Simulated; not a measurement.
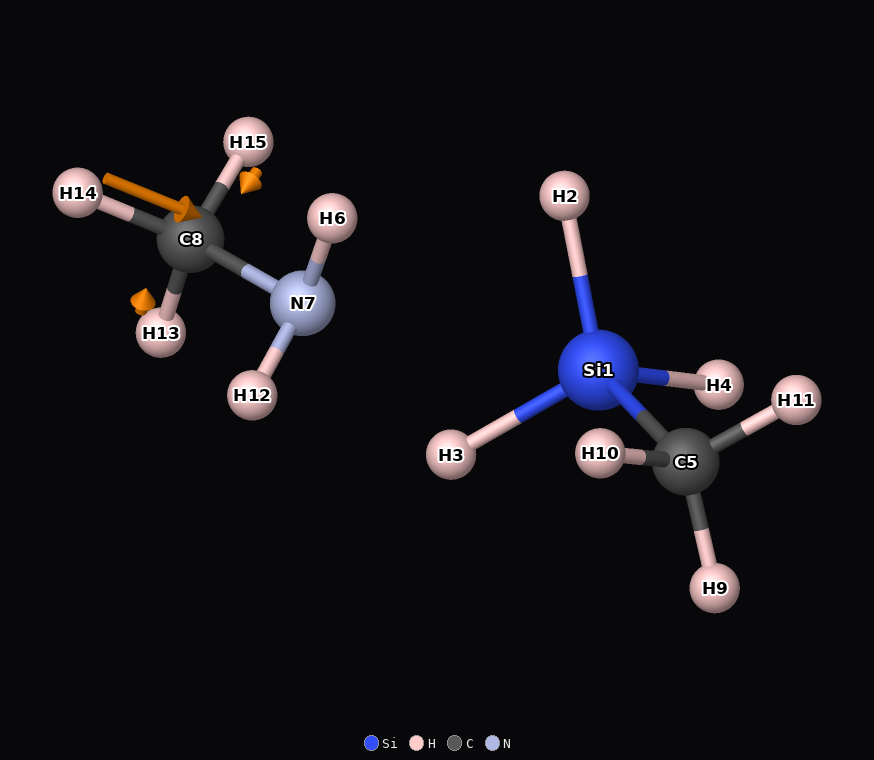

The arrows show one normal mode. Harmonic vibrations computed with RKS PBE0-D4/def2-TZVP at a stationary point of the same level.

Describe the motion.

Answer. Mostly C–H stretching.

Estimate its harmonic wavenumber.

Answer. 3001 cm⁻¹; it is mode 32 of 39 counted from the lowest.

Time and hardware: the PBE0-D4/def2-TZVP vibrational analysis behind this (15 atoms in its input) took 4.6 min (wall time) on 8 threads of Intel Xeon at 2.5 GHz. The host was shared, so the time is rough. The program was a development build.
